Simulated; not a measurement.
## Gap series from Mg(0001) / 3.5 Å vacuum / Mg(0001)

Wanted: the decay constant and apparent barrier from a series of gaps about Mg(0001) / 3.5 Å vacuum / Mg(0001).

Calculated with an electronic-structure code; plane-wave DFT, LDA, PAW files; density and current solved under bias between two reservoirs (Landauer), atoms on ideal sites.

## 1. The structure

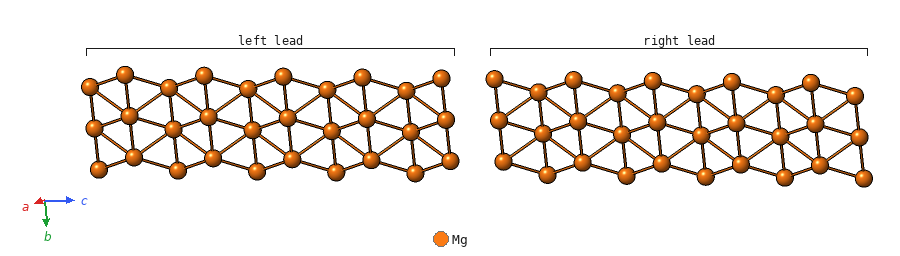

The cell as given, from the side, with the c axis across the page (magnesium orange). 1×3×1 cells are drawn.

The cell holds 20 atoms: 20 Mg. Cell: a = 3.209 Å, b = 3.209 Å, c = 64.393 Å, α = 90.0°, β = 90.0°, γ = 120.0°. It derives from Mg. Regions: left lead, 10 atoms (10 Mg); right lead, 10 atoms (10 Mg). Vacuum lies along c.

## 2. The sweep at 3.5 Å

The density is solved on a 7×7 mesh with one point along the slab's normal, since vacuum closes the cell; the transmission takes a finer 16×16 mesh, because tunnelling weighs small parts of the zone. The current is taken at 300 K, and the energy step of 0.036 eV resolves that Fermi function; the density is filled with the wider smearing of 0.1 eV, which the coarser mesh needs. The outer part of each lead acts as a reservoir.

input.yaml

```yaml
crystal:
  lattice:
    - [3.20927, 0.0, 0.0]
    - [-1.604635, 2.7793093476, 0.0]
    - [0.0, 0.0, 64.39297]
  atoms:
    - { symbol: Mg, position: [0.3333333333, 0.6666666667, 0.1087075188] }
    - { symbol: Mg, position: [0.6666666667, 0.3333333333, 0.1491648079] }
    - { symbol: Mg, position: [0.3333333333, 0.6666666667, 0.1896220969] }
    - { symbol: Mg, position: [0.6666666667, 0.3333333333, 0.230079386] }
    - { symbol: Mg, position: [0.3333333333, 0.6666666667, 0.270536675] }
    - { symbol: Mg, position: [0.6666666667, 0.3333333333, 0.3109939641] }
    - { symbol: Mg, position: [0.3333333333, 0.6666666667, 0.3514512531] }
    - { symbol: Mg, position: [0.6666666667, 0.3333333333, 0.3919085422] }
    - { symbol: Mg, position: [0.3333333333, 0.6666666667, 0.4323658312] }
    - { symbol: Mg, position: [0.6666666667, 0.3333333333, 0.4728231203] }
    - { symbol: Mg, position: [0.6666666667, 0.3333333333, 0.5271768797] }
    - { symbol: Mg, position: [0.3333333333, 0.6666666667, 0.5676341688] }
    - { symbol: Mg, position: [0.6666666667, 0.3333333333, 0.6080914578] }
    - { symbol: Mg, position: [0.3333333333, 0.6666666667, 0.6485487469] }
    - { symbol: Mg, position: [0.6666666667, 0.3333333333, 0.6890060359] }
    - { symbol: Mg, position: [0.3333333333, 0.6666666667, 0.729463325] }
    - { symbol: Mg, position: [0.6666666667, 0.3333333333, 0.769920614] }
    - { symbol: Mg, position: [0.3333333333, 0.6666666667, 0.8103779031] }
    - { symbol: Mg, position: [0.6666666667, 0.3333333333, 0.8508351921] }
    - { symbol: Mg, position: [0.3333333333, 0.6666666667, 0.8912924812] }
kpoints:
  mp_grid: { grid: [7, 7, 1] }
hamiltonian:
  xc: lda
scf:
  occupations: { method: fermi_dirac, width: 0.1 }
  max_iter: 80
output:
  current_voltage:
    leads: [[4, 6], [14, 16]]
    bias: [0.25, 0.5, 1.0]
    kmesh: [16, 16]
    de: 0.036
    electrode_ends: [9, 10]
  write_potential: true
  write_density: true
  volumetric_format: npy
  elf: true
```

Command:

```console
dft run input.yaml --threads 8 --pin off --max-ram 14336MiB --backend cpu --events-out ev --progress --plain --runs-dir out
```

Numbers of over 12 decimals in the logs are rounded to 6 here.

What it wrote:

```text
Engine: dft, x86_64-unknown-linux-gnu
Pseudopotentials: kind: paw
Pseudopotential: Mg, paw, valence charge 10, recommended cutoff 420 eV (normal), Mg.paw
Functional definition: SPW92
  exchange = slater_x
  correlation = pw_c
Crystal: 20 atoms, lattice volume = 574.357 Å³
Basis set: ecut = 420 eV, 11411 PW (Γ)
Bands: 120, of which v1, the nominal top of the filled ones, is band 100 counted from 1 (99 counted from 0)
Symmetry: 12 space group operations
Space group: P-6m2 (ITA 187), of the structure as read, at distance tolerance 8.3e-5 Å
k-points: 8 of 49 (time reversal used)
Non-local potential: Mg, projectors of the file, l = 0: 3, l = 1: 2, l = 2: 1
PAW form: soft (Blöchl's): semilocal exchange-correlation on the pseudo side does not see the compensation charge
PAW frozen core: Mg, regenerated for the run's functional, and the local potential with it (the file was generated under x = pbe(κ = 0.804, μ = 0.219515), c = pbe(β = 0.066725))
PAW one-centre angular grid: Mg, 110 points (default); XC on 64 Gauss nodes
Initial density: superposition of atomic densities (neutral atoms: chi_scale 0, normalization atom), corrected by the library's trained network
Initial wavefunctions: pseudopotential atomic-orbital guess
Functional: x = slater, c = lda
SCF iter   1: F=—  HF=-38031.068743 eV  |F-HF|=—  |Δ(HF+E_count)|=         —  Δρ=5.66e-3  dr2=2.98e0  ethr=1.77e-3  ⟨swp⟩=10.4  Hψ=4183  notcnv=0  defer=21
preconditioner: auto → LDOS  [metal: Δε(μ)=0.032 eV  Ē_g=4.991 eV  σ=0.100 eV  W_gap=0.08  n_scr=88 (ndim 8)  ℏωp=9.8 eV  f_vac=0.163  D(μ)=8.76/eV (n_scr^D=34)  β→1.0]
SCF iter   2: F=—  HF=-38031.010757 eV  |F-HF|=—  |Δ(HF+E_count)|=   5.80e-2  Δρ=2.89e-3  dr2=3.54e-2  ethr=1.49e-3  ⟨swp⟩=2.2  Hψ=1208  notcnv=0  defer=19
SCF iter   3: F=—  HF=-38030.985975 eV  |F-HF|=—  |Δ(HF+E_count)|=   2.48e-2  Δρ=1.06e-3  dr2=4.62e-3  ethr=1.77e-5  ⟨swp⟩=2.0  Hψ=1882  notcnv=0  defer=19
SCF iter   4: F=—  HF=-38030.982991 eV  |F-HF|=—  |Δ(HF+E_count)|=   2.98e-3  Δρ=8.65e-5  dr2=2.05e-4  ethr=2.31e-6  ⟨swp⟩=2.0  Hψ=1738  notcnv=0  defer=19
SCF iter   5: F=—  HF=-38030.983003 eV  |F-HF|=—  |Δ(HF+E_count)|=   1.16e-5  Δρ=1.03e-5  dr2=2.48e-6  ethr=1.03e-7  ⟨swp⟩=1.9  Hψ=997  notcnv=0  defer=19
SCF iter   6: F=—  HF=-38030.983013 eV  |F-HF|=—  |Δ(HF+E_count)|=   1.05e-5  Δρ=1.84e-6  dr2=5.09e-8  ethr=5.00e-11  ⟨swp⟩=14.4  Hψ=3444  notcnv=0
SCF iter   7: F=-38030.983013 eV  HF=-38030.983013 eV  |F-HF|=8.00e-10  |Δ(HF+E_count)|=  8.44e-10  Δρ=4.73e-7  dr2=2.00e-9  ethr=2.55e-11  ⟨swp⟩=1.2  Hψ=2367  notcnv=0
SCF 1 converged in 7 iterations: F = -38030.983013 eV  dr2 = 2.00e-9
  greatest PAW one-centre occupation: 1.000 electrons in one spin orbital (limit 2), on the Mg atom at site 17 (counted from 0), in its partial waves of l = 1
bias +0 V, iteration  1: dr2 4.19e-3 eV, mean Fermi level 3.7006 eV
bias +0 V, iteration  2: dr2 1.07e-4 eV, mean Fermi level 3.7049 eV
bias +0 V, iteration  3: dr2 6.65e-6 eV, mean Fermi level 3.7058 eV
bias +0 V, iteration  4: dr2 1.80e-7 eV, mean Fermi level 3.7061 eV
bias +0 V, iteration  5: dr2 1.32e-8 eV, mean Fermi level 3.7061 eV
bias +0.25 V, iteration  1: dr2 7.48e0 eV, mean Fermi level 3.7015 eV
bias +0.25 V, iteration  2: dr2 1.58e-1 eV, mean Fermi level 3.7068 eV
bias +0.25 V, iteration  3: dr2 8.09e-4 eV, mean Fermi level 3.7066 eV
bias +0.25 V, iteration  4: dr2 5.11e-6 eV, mean Fermi level 3.7068 eV
bias +0.25 V, iteration  5: dr2 3.42e-7 eV, mean Fermi level 3.7068 eV
bias +0.25 V, iteration  6: dr2 1.94e-8 eV, mean Fermi level 3.7068 eV
bias +0.5 V, iteration  1: dr2 2.16e-2 eV, mean Fermi level 3.7039 eV
bias +0.5 V, iteration  2: dr2 1.35e-4 eV, mean Fermi level 3.7044 eV
bias +0.5 V, iteration  3: dr2 4.62e-6 eV, mean Fermi level 3.7043 eV
bias +0.5 V, iteration  4: dr2 4.66e-7 eV, mean Fermi level 3.7043 eV
bias +0.5 V, iteration  5: dr2 2.03e-8 eV, mean Fermi level 3.7043 eV
bias +1 V, iteration  1: dr2 4.70e-1 eV, mean Fermi level 3.6825 eV
bias +1 V, iteration  2: dr2 3.77e-2 eV, mean Fermi level 3.6884 eV
bias +1 V, iteration  3: dr2 1.69e-3 eV, mean Fermi level 3.6867 eV
bias +1 V, iteration  4: dr2 2.50e-4 eV, mean Fermi level 3.6863 eV
bias +1 V, iteration  5: dr2 1.54e-5 eV, mean Fermi level 3.6862 eV
bias +1 V, iteration  6: dr2 6.07e-7 eV, mean Fermi level 3.6862 eV
bias +1 V, iteration  7: dr2 3.42e-8 eV, mean Fermi level 3.6862 eV
transmission: 99 of 990 steps passed
transmission: 198 of 990 steps passed
[...]
transmission: 1050 of 1050 steps passed
WARN: The output density's exchange-correlation potential varies sharply where the density is thin. Do not read a vacuum level from v_tot or v_xc, or from such a field of the output density. On a cell that repeats whose density bears no net charge and no dipole along the vacuum's axis use v_es (v_loc + v_h of the components); under efield.dipole_correction with no amplitude use v_es + v_field, which holds any externa [...]
SCF converged after 7 iterations
Free energy (F): -38030.983013 eV
Harris-Foulkes:  -38030.983013 eV  (|F-HF|=8.00e-10)
Internal energy: -38030.697952 eV  (E = F + TS)
E sigma→0 (E₀):  -38030.840482 eV
Entropy (-TS):   -0.285061 eV (-14.253 meV/atom)
Fermi energy:    3.701923 eV
--- Per-component energies (eV) ---
  E_band       = -7533.066046
  E_kinetic    = 1498.926653
  E_local      = -160337.710672  (includes V_loc(G=0)·N_el)
  E_nonlocal   = 1933.850352
  E_hartree    = 75341.827376
  E_xc         = -559.700139
  E_vxc        = -727.563013  (∫ρ·V_xc dr)
  E_paw        = -5430.273383  (= ΣΔE_a)
  E_vpaw       = -584.214605  (= ΣTr[D̂ρ^β])
  E_aug_tail   = -0.000012  (compensation charges beyond the density's cutoff)
  E_ewald      = 49519.372287
  E_core_change = 3.009587  (= ΣΔE_core)
  E_smearing   = -0.285061  (= −TS)
  E_closure    = 0.000000  (closes the sum)
  Σ components = -38030.983013   (vs F -38030.983013, Δ=0.00e0)
--- Band table (eV; the first three rows and the last of 8) ---
  k-point 0: bands = [... 96 lower, 0.5213, 0.8181, 1.3830, 1.7806, 2.1712, 2.6291, 3.3068, 3.7227, ... 16 higher]
  k-point 1: bands = [... 96 lower, 0.9052, 1.2010, 1.7634, 2.1638, 2.5386, 3.0006, 3.6788, 4.0914, ... 16 higher]
  k-point 2: bands = [... 96 lower, 2.0426, 2.3333, 2.8858, 3.2841, 3.6368, 4.0932, 4.7323, 5.1301, ... 16 higher]
  k-point 7: bands = [... 96 lower, 3.9888, 4.0623, 4.0645, 4.0786, 4.0792, 4.1752, 4.2032, 4.2185, ... 16 higher]
--- Current–voltage curve ---
  leads      : [4, 6] from 7.00 to 30.45 and [14, 16] from 33.95 to 57.39 Å, reservoirs outside 21.92 and 42.47
  electrodes : end at 30.45 and 33.95 Å
  density    : 160 bands, filled at a thermal energy of 1.000e-1 eV; current at 300 K
  bias (V)   current (A)   every other point   every other energy   edges, levels   drop (V)   electrons moved   misfit (meV)   iterations
        +0      0.0000e0            0.0000e0             0.0000e0        0.0000e0     +0.000            0.00e0           22.4   5
     +0.25     1.2306e-5           1.3662e-5            1.2311e-5       1.4022e-8     +0.087           1.71e-3           67.1   6
      +0.5     2.2832e-5           2.3771e-5            2.2838e-5       1.6045e-8     +0.183           3.78e-3          108.8   5
        +1     3.8476e-5           3.8468e-5            3.8466e-5       1.2591e-8     +0.408           8.70e-3          185.5   7
  At 0 V the conductance is 5.2991e-5 S, 5.9410e14 S/m².
```

The job ended after 1.9 min (8 threads of Intel Xeon 6975P-C (Granite Rapids), shared host; peak memory 3.4 GiB; 10 min of CPU time).

Numbers from this step:

| Quantity | Value |
| --- | --- |
| free energy | -38030.9830 eV |
| energy at zero smearing | -38030.8405 eV |
| Fermi energy | 3.702 eV |
| conductance at 0 V | 5.94e14 S/m² |
| conductance at 0 V per cell | 0.6839 G₀ |
| current at 0.25 V | 1.23e-5 A |
| voltage drop at 0.25 V | 0.08747 V |
| current at 0.5 V | 2.28e-5 A |
| voltage drop at 0.5 V | 0.1835 V |
| current at 1 V | 3.85e-5 A |
| voltage drop at 1 V | 0.4085 V |
| cell area | 8.920 Å² |
| I/V at the lowest positive bias, per cell | 0.6353 G₀ |

Cell area 8.920 Å². Table of current through one cell, I by bias:

| bias (V) | current through one cell, I (μA) |
| --- | --- |
| 0.000 | 0 |
| 0.250 | 12.3 |
| 0.500 | 22.8 |
| 1.000 | 38.5 |

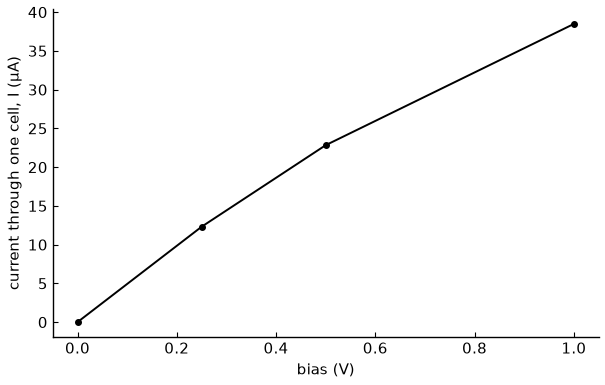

Current through one cell, I against bias.

Curves for up to five of the biases; the window between the two Fermi levels is ±V/2. Table of transmission per spin, zone mean by energy, zero at the mean Fermi level; read off at these points:

| energy (eV) | 0 V | 0.25 V | 0.5 V | 1 V |
| --- | --- | --- | --- | --- |
| -0.60 | - | - | - | 0.472 |
| -0.40 | - | - | 0.500 | 0.425 |
| -0.25 | 0.618 | 0.562 | 0.532 | 0.437 |
| -0.20 | 0.594 | 0.574 | 0.551 | 0.448 |
| -0.07 | 0.629 | 0.623 | 0.605 | 0.513 |
| 0.00 | 0.682 | 0.590 | 0.585 | 0.504 |
| 0.07 | 0.721 | 0.664 | 0.583 | 0.495 |
| 0.20 | 0.735 | 0.667 | 0.607 | 0.479 |
| 0.36 | - | 0.725 | 0.657 | 0.539 |
| 0.40 | - | - | 0.648 | 0.596 |
| 0.60 | - | - | - | 0.720 |
| 0.68 | - | - | - | 0.750 |

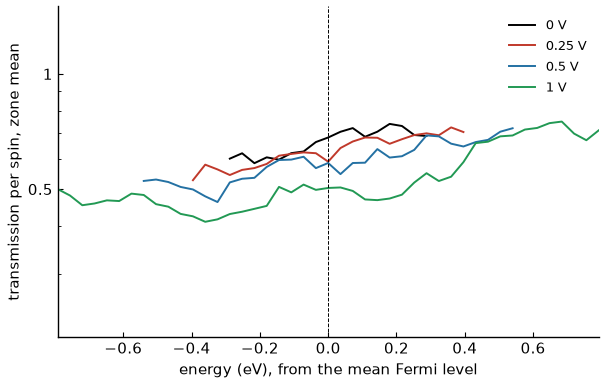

Transmission per spin, zone mean against energy.

Table of open channels of the leads at 0 V, zone mean by energy, zero at the Fermi level:

| energy (eV) | channels left | channels right |
| --- | --- | --- |
| -0.288 | 0.848 | 0.848 |
| -0.252 | 0.918 | 0.918 |
| -0.216 | 0.848 | 0.848 |
| -0.180 | 0.895 | 0.895 |
| -0.144 | 0.895 | 0.895 |
| -0.108 | 0.941 | 0.941 |
| -0.072 | 0.941 | 0.941 |
| -0.036 | 1.04 | 1.04 |
| 0.000 | 1.13 | 1.13 |
| 0.036 | 1.06 | 1.06 |
| 0.072 | 1.06 | 1.06 |
| 0.108 | 0.965 | 0.965 |
| 0.144 | 1.01 | 1.01 |
| 0.180 | 1.08 | 1.08 |
| 0.216 | 1.06 | 1.06 |
| 0.252 | 1.01 | 1.01 |
| 0.288 | 1.04 | 1.04 |

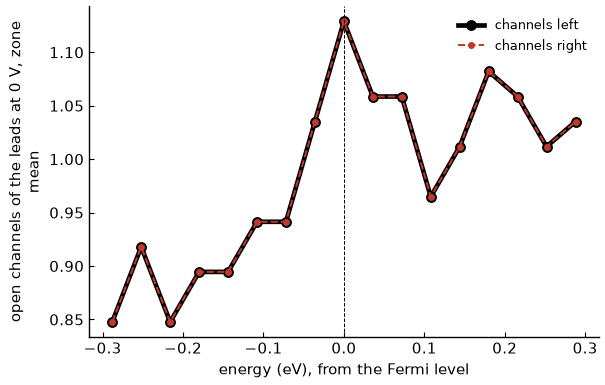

Open channels of the leads at 0 V, zone mean, plotted against energy.

The Hartree potential energy less that at 0 V, planar mean (0.25 V) oscillates, so the rows of the table below give means over windows of 5 Å about each position, cut where the curve ends. Its maxima inside the range that stand out by 2 % of the span (Å: eV): 8.1: 0.130, 22.3: 0.0601, 30.6: 0.0234, 36.0: -0.0177, 43.6: -0.0411. Its minima: 20.8: 0.0458, 29.4: 0.0172, 33.5: -0.0353, 42.4: -0.0509, 56.5: -0.132.

Table of Hartree potential energy less that at 0 V, planar mean by z; means over each step:

| z (Å) | 0.25 V (eV) | 0.5 V (eV) | 1 V (eV) |
| --- | --- | --- | --- |
| 5 | 0.106 | 0.203 | 0.399 |
| 10 | 0.120 | 0.233 | 0.450 |
| 15 | 0.0937 | 0.183 | 0.362 |
| 20 | 0.0597 | 0.124 | 0.267 |
| 25 | 0.0350 | 0.0864 | 0.218 |
| 30 | 0.0151 | 0.0319 | 0.0898 |
| 35 | -0.0244 | -0.0534 | -0.107 |
| 40 | -0.0281 | -0.0499 | -0.105 |
| 45 | -0.0577 | -0.119 | -0.259 |
| 50 | -0.0977 | -0.198 | -0.412 |
| 55 | -0.123 | -0.249 | -0.514 |
| 60 | -0.102 | -0.198 | -0.403 |

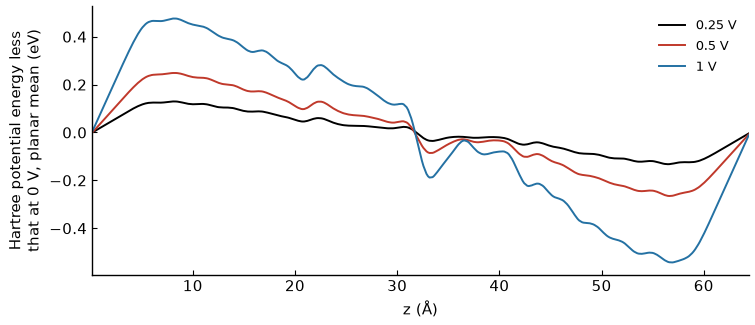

Hartree potential energy less that at 0 V, planar mean against z.

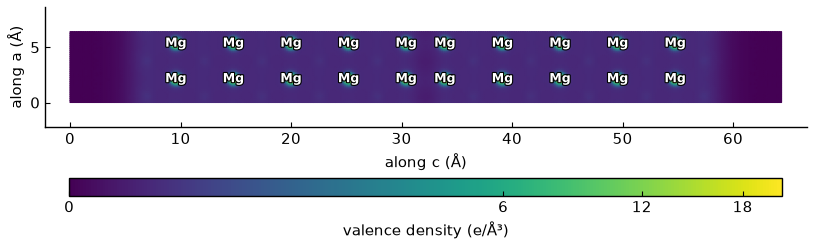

Valence density in the ca plane at fractional y = 0.333, with atoms of Mg within 0.2 Å of it. It is the smooth field of the valence electrons, not physical close to the nuclei. The colour scale is stretched toward low values.

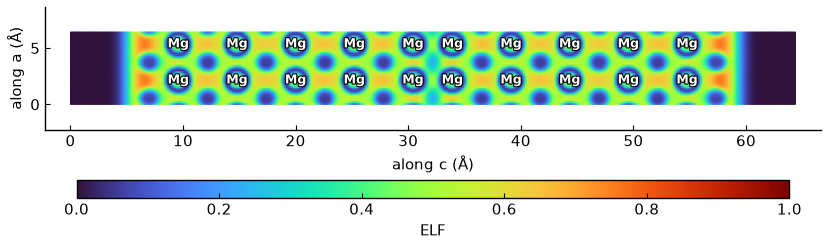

ELF in the ca plane at fractional y = 0.333, with atoms of Mg within 0.2 Å of it. It is the smooth field of the valence electrons, not physical close to the nuclei.

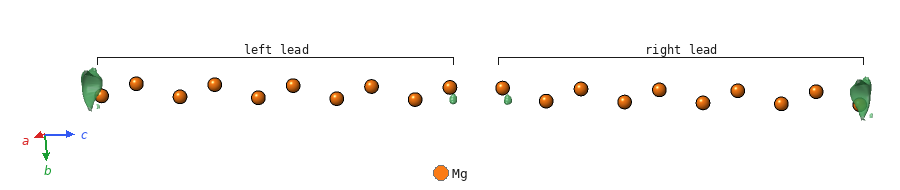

Surface of ELF = 0.68.

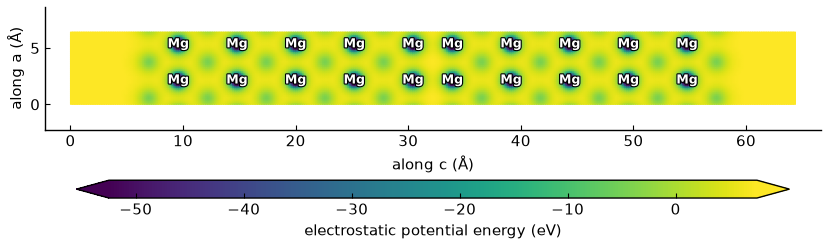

Electrostatic potential energy in the ca plane at fractional y = 0.333, with atoms of Mg within 0.2 Å of it. With pseudopotentials it is smooth inside the atoms' cores, unlike the true potential.

I/V at 0.25 V is 0.6353 G0 per cell.

By hand: at 1 V the transmission averages 0.494 per spin between −V/2 and V/2, so I ≈ G0 T V = 7.748×10⁻⁵ S × 0.494 × 1 V = 3.8e-5 A, against 3.8e-5 A from the program's sum.

(Continued in part 2 of 2.)

[Logs are printed without paths, hosts, clocks, repeated set-up lines and the standing remarks that a program may print on its own settings, such as how far it seeks lower states.]

[Hosts, paths, dates, database ids (printed as entryN), source tags and the programs' standing remarks are cut or masked in the printed files.]
